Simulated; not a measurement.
## LaHg2: single-point calculation

LaHg2 (P6/mmm, 3 atoms in the cell), computed with DFT, PBE, plane waves, PAW, no spin polarisation.

The structure was built on a prototype by a generator; it need not be a known phase. Figures and captions count atoms from 1; the log counts them from 0 in places.

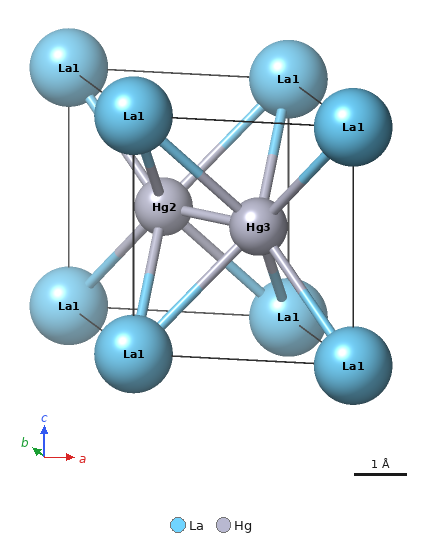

The structure (ball-and-stick view of the cell of the calculation, seen slightly off an axis; atoms are numbered from 1 in the order of the input). An atom can appear more than once, as a periodic image. Near neighbours in the periodic cell (some may lie outside the picture): La has 12 Hg at 3.45 Å; Hg has 3 Hg at 2.51 Å and 6 La at 3.45 Å.

**The input**
```yaml
crystal:
  lattice:
    - [4.355721519659, -2.88673577451e-11, 0.0]
    - [-2.177860759805, 3.77216548785, 0.0]
    - [0.0, 0.0, 4.7162100194]
  atoms:
    - { symbol: La, position: [0.0, 0.0, 0.0] }
    - { symbol: Hg, position: [0.3333333333333, 0.6666666666667, 0.5] }
    - { symbol: Hg, position: [0.6666666666667, 0.3333333333333, 0.5] }
  symmetry: { detect: false }
basis:
  ecutwfc: 420
  ecutrho_ratio: 6
kpoints:
  mp_grid: { grid: [10, 10, 8] }
hamiltonian:
  xc: pbe
scf:
  occupations: { method: gaussian, width: 0.05 }
output:
  forces: true
  stress: true
  write_density: true
  write_potential: true
  elf: true
  volumetric_format: npy
```

Launched with:
```bash
dft run input.yaml --threads 4 --pin off --max-ram 9216MiB --backend cpu --events-out ev --progress --plain --runs-dir out
```

**Output**
```
Engine: dft, aarch64-unknown-linux-gnu
Pseudopotentials: kind: paw
Pseudopotential: La, paw, valence charge 11, recommended cutoff 420 eV (normal), La.paw
Pseudopotential: Hg, paw, valence charge 20, recommended cutoff 420 eV (normal), Hg.paw
Functional definition: PBE
  parameter kappa = 0.804
  parameter beta = 0.06672455060314922
  exchange = pbe_x(kappa = kappa, mu = beta*pi^2/3)
  correlation = pbe_c(beta = beta)
Crystal: 3 atoms, lattice volume = 77.490 Å³
Basis set: ecut = 420 eV, 1545 PW (Γ), exchange–correlation on 72×72×80 points (8 copies of the dense FFT grid, shifted against one another)
Bands: 31, of which v1, the nominal top of the filled ones, is band 26 counted from 1 (25 counted from 0)
Symmetry: 1 space group operations
k-points: 404 of 800 (time reversal used)
Non-local potential: La, projectors of the file, l = 0: 3, l = 1: 2, l = 2: 2, l = 3: 3
Non-local potential: Hg, projectors of the file, l = 0: 3, l = 1: 2, l = 2: 2, l = 3: 1
PAW form: soft (Blöchl's): semilocal exchange-correlation on the pseudo side does not see the compensation charge
PAW one-centre angular grid: La, 590 points (default); XC on 64 Gauss nodes
PAW one-centre angular grid: Hg, 590 points (default); XC on 64 Gauss nodes
Initial density: superposition of atomic densities (neutral atoms: chi_scale 0, normalization atom), corrected by the library's trained network
Initial wavefunctions: pseudopotential atomic-orbital guess
Functional: x = pbe(κ = 0.804, μ = 0.2195149727645171), c = pbe(β = 0.06672455060314922)
SCF iter   1: F=—  HF=-33876.887052 eV  |F-HF|=—  |Δ(HF+E_count)|=         —  Δρ=3.20e-3  dr2=7.08e-3  ethr=1.77e-3  ⟨swp⟩=5.0  Hψ=42674  notcnv=0
preconditioner: auto → Kerker (q_TF=auto, 2.545 Å⁻¹)  [metal: Δε(μ)=0.012 eV  Ē_g=9.549 eV  σ=0.050 eV  W_gap=0.14  n_scr=20 (ndim 8)  ℏωp=24.2 eV  f_vac=0.000  D(μ)=4.13/eV (n_scr^D=28)]
SCF iter   2: F=—  HF=-33876.888672 eV  |F-HF|=—  |Δ(HF+E_count)|=   1.62e-3  Δρ=1.72e-3  dr2=2.22e-3  ethr=1.39e-5  ⟨swp⟩=2.8  Hψ=27476  notcnv=0  defer=375
SCF iter   3: F=—  HF=-33876.888550 eV  |F-HF|=—  |Δ(HF+E_count)|=   1.21e-4  Δρ=5.19e-4  dr2=3.38e-4  ethr=4.36e-6  ⟨swp⟩=2.1  Hψ=21441  notcnv=0  defer=375
SCF iter   4: F=—  HF=-33876.888585 eV  |F-HF|=—  |Δ(HF+E_count)|=   3.41e-5  Δρ=2.00e-4  dr2=4.74e-5  ethr=6.63e-7  ⟨swp⟩=2.6  Hψ=19606  notcnv=0  defer=375
SCF iter   5: F=—  HF=-33876.888604 eV  |F-HF|=—  |Δ(HF+E_count)|=   1.94e-5  Δρ=5.02e-5  dr2=3.69e-6  ethr=9.29e-8  ⟨swp⟩=2.7  Hψ=21367  notcnv=0  defer=375
SCF iter   6: F=—  HF=-33876.888604 eV  |F-HF|=—  |Δ(HF+E_count)|=   2.28e-7  Δρ=1.34e-5  dr2=1.39e-7  ethr=7.23e-9  ⟨swp⟩=2.0  Hψ=14906  notcnv=0  defer=375
SCF iter   7: F=-33876.888604 eV  HF=-33876.888604 eV  |F-HF|=7.28e-10  |Δ(HF+E_count)|=   1.61e-8  Δρ=3.07e-6  dr2=8.60e-9  ethr=1.96e-10  ⟨swp⟩=11.7  Hψ=92408  notcnv=0
SCF 1 converged in 7 iterations: F = -33876.888604 eV  dr2 = 8.60e-9
  greatest PAW one-centre occupation: 1.000 electrons in one spin orbital (limit 2), on the Hg atom at site 2 (counted from 0), in its partial waves of l = 0
```

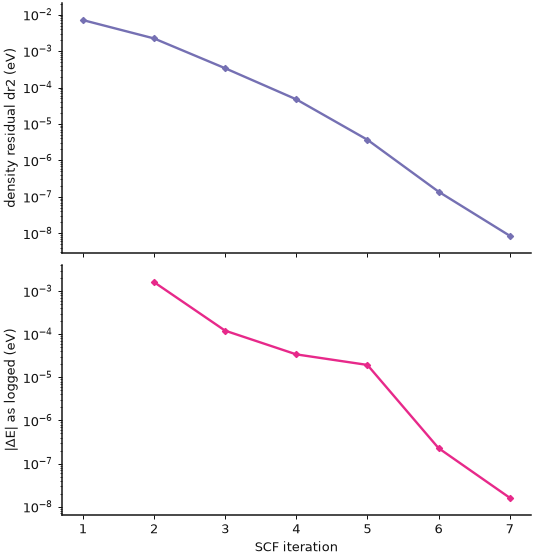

Convergence of the self-consistent field: density residual dr2 and size of the energy change against the SCF iteration. The residual falls at every step.

```
SCF converged after 7 iterations
Free energy (F): -33876.888604 eV
Harris-Foulkes:  -33876.888604 eV  (|F-HF|=7.28e-10)
Internal energy: -33876.883357 eV  (E = F + TS)
E sigma→0 (E₀):  -33876.885981 eV
Entropy (-TS):   -0.005247 eV (-1.749 meV/atom)
Fermi energy:    14.923875 eV
--- Per-component energies (eV) ---
  E_band       = -812.959942
  E_kinetic    = 1407.262638
  E_local      = -6748.432684  (includes V_loc(G=0)·N_el)
  E_nonlocal   = 234.541884
  E_hartree    = 2957.363089
  E_xc         = -585.202676
  E_vxc        = -679.104604  (∫ρ·V_xc dr)
  E_paw        = -25302.434062  (= ΣΔE_a)
  E_vpaw       = -941.948463  (= ΣTr[D̂ρ^β])
  E_aug_tail   = 0.000283  (compensation charges beyond the density's cutoff)
  E_ewald      = -5839.981829
  E_smearing   = -0.005247  (= −TS)
  E_closure    = 0.000000  (closes the sum)
  Σ components = -33876.888604   (vs F -33876.888604, Δ=0.00e0)
--- Forces (eV/Å), atoms counted from 1 ---
  atom   1  La    -0.00000001    -0.00000000     0.00000001
  atom   2  Hg     0.00000001     0.00000000     0.00000002
  atom   3  Hg    -0.00000001    -0.00000007     0.00000001
  max |Σ_I F_I| component: 7.33e-8 eV/Å
--- Stress (GPa, compression-positive) ---
       23.845878      -0.000000       0.000000
       -0.000000      23.845878       0.000000
        0.000000       0.000000       0.951618
  P = ⅓ Tr σ = 16.2145 GPa (162.145 kbar)
--- Band table (eV; the first three rows and the last of 404) ---
  k-point 0: bands = ["-100.7399", "-100.7086", "-49.3309", "-49.3309", "-49.1351", "-49.0812", "-49.0645", "-49.0645", "-18.1702", "-1.8457", "-1.7375", "-1.7375", "4.9998", "6.5980", "6.5980", "6.6232", "6.6232", "7.1922", "7.2333", "7.2333", "8.1382", "8.1382", "8.2080", "15.0330", "15.2275", "15.3706", "15.3706", "16.1380", "16.5480", "16.5480", "16.5489"]
  k-point 1: bands = ["-100.7399", "-100.7086", "-49.3309", "-49.3309", "-49.1351", "-49.0812", "-49.0645", "-49.0645", "-18.1694", "-1.8752", "-1.7364", "-1.7364", "5.0542", "6.5859", "6.5859", "6.6258", "6.6258", "7.2145", "7.2145", "7.2956", "8.1566", "8.1566", "8.2251", "14.2092", "15.4777", "15.4777", "15.6703", "16.1357", "16.5540", "16.5540", "16.5544"]
  k-point 2: bands = ["-100.7399", "-100.7086", "-49.3309", "-49.3309", "-49.1352", "-49.0813", "-49.0645", "-49.0645", "-18.1674", "-1.9448", "-1.7337", "-1.7337", "5.1779", "6.5604", "6.5604", "6.6286", "6.6286", "7.1718", "7.1718", "7.5921", "8.1981", "8.1981", "8.2670", "13.0676", "15.7590", "15.7590", "16.0447", "16.1295", "16.5689", "16.5689", "16.5815"]
  k-point 403: bands = ["-100.7295", "-100.7190", "-49.3485", "-49.2605", "-49.1360", "-49.1172", "-49.0993", "-49.0464", "-18.1450", "-2.0164", "-1.9234", "-1.8107", "5.4258", "5.7247", "5.9813", "6.4594", "6.6984", "7.7799", "7.9155", "7.9814", "8.4488", "8.8371", "10.2637", "11.0794", "13.8637", "14.1212", "15.2710", "16.3995", "16.4262", "16.4823", "16.5583"]
```

**File v_z.tsv**
```
# z_ang	v_es[eV]	v_tot[eV]
# format = dft-planar-average/11
# xc	pbe
# density_cutoff_ev	2520
# datasets	La=:simpson_from_first_knot:soft	Hg=:simpson_from_first_knot:soft
# lattice	4.355721520	-0.000000000	0.000000000
# lattice	-2.177860760	3.772165488	0.000000000
# lattice	0.000000000	0.000000000	4.716210019
# sites	3
# site	57	0.000000000	0.000000000	0.000000000
# site	80	0.000000000	2.514776992	2.358105010
# site	80	2.177860760	1.257388496	2.358105010
0.000000	6.259909e0	-3.579673e0
0.117905	6.289857e0	-3.534420e0
0.235811	6.453889e0	-3.326160e0
0.353716	6.903170e0	-2.802678e0
0.471621	7.733513e0	-1.850058e0
0.589526	8.934488e0	-4.776305e-1
0.707432	1.036219e1	1.149961e0
0.825337	1.177489e1	2.749587e0
0.943242	1.291783e1	4.018202e0
1.061147	1.362079e1	4.759954e0
1.179053	1.386374e1	4.897025e0
1.296958	1.361876e1	4.344842e0
1.414863	1.268245e1	2.885077e0
1.532768	1.091119e1	4.019216e-1
1.650674	8.539611e0	-2.802203e0
1.768579	6.021100e0	-6.186286e0
1.886484	3.759421e0	-9.270612e0
2.004389	1.978747e0	-1.177095e1
2.122295	7.446725e-1	-1.356122e1
2.240200	3.305151e-2	-1.462244e1
2.358105	-1.976194e-1	-1.497172e1
2.476010	3.305152e-2	-1.462244e1
2.593916	7.446725e-1	-1.356122e1
2.711821	1.978747e0	-1.177095e1
2.829726	3.759421e0	-9.270612e0
2.947631	6.021100e0	-6.186286e0
3.065537	8.539611e0	-2.802203e0
3.183442	1.091119e1	4.019216e-1
3.301347	1.268245e1	2.885077e0
3.419252	1.361876e1	4.344842e0
3.537158	1.386374e1	4.897025e0
3.655063	1.362079e1	4.759954e0
3.772968	1.291783e1	4.018202e0
3.890873	1.177489e1	2.749587e0
4.008779	1.036219e1	1.149961e0
4.126684	8.934488e0	-4.776305e-1
4.244589	7.733513e0	-1.850058e0
4.362494	6.903170e0	-2.802678e0
4.480400	6.453889e0	-3.326160e0
4.598305	6.289857e0	-3.534420e0
```

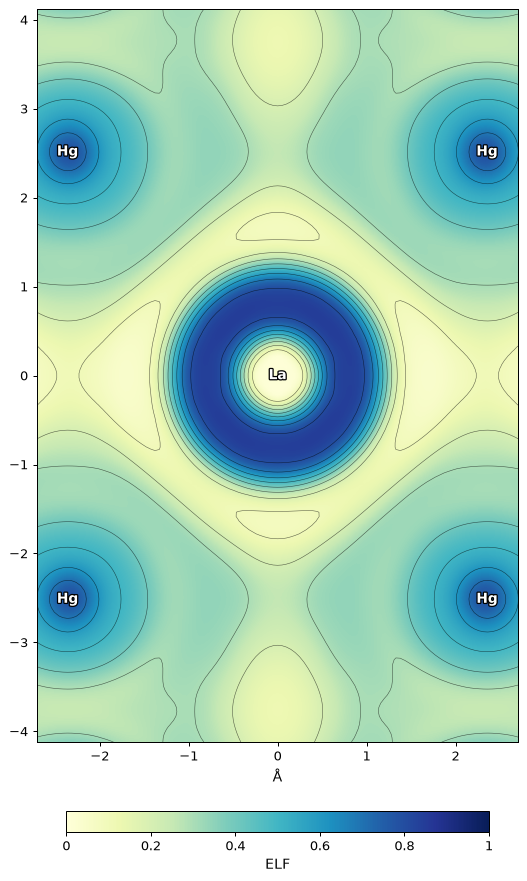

ELF on the (110) plane of the conventional cell. La–Hg (3.45 Å): the ELF is about 0.15 at the midpoint (no localised pair between them). The strong features right at La and Hg lie inside the PAW spheres (semicore, d or f shells) and say nothing about bonding. The fields are those of the smooth PAW valence density.

**Results in brief**

```csv
quantity,value
outcome,converged
space group (tolerance 0.01 Å),P6/mmm (191)
electrons treated,51
free energy,−33876.8886 eV
Fermi energy,14.924 eV
pressure,16.21 GPa
largest force (length of the vector),under 0.001 eV/Å
hardware,"4 threads of Arm Neoverse V1, 24 GiB of memory available, shared host"
wall time,36 s (CPU time 2.3 min)
peak memory,0.96 GiB
```

**Remarks**

Settings chosen away from the usual ones: basis.ecutrho_ratio = 6, crystal.symmetry = {"detect": false}. Spin–orbit coupling is left out, which matters for Hg.
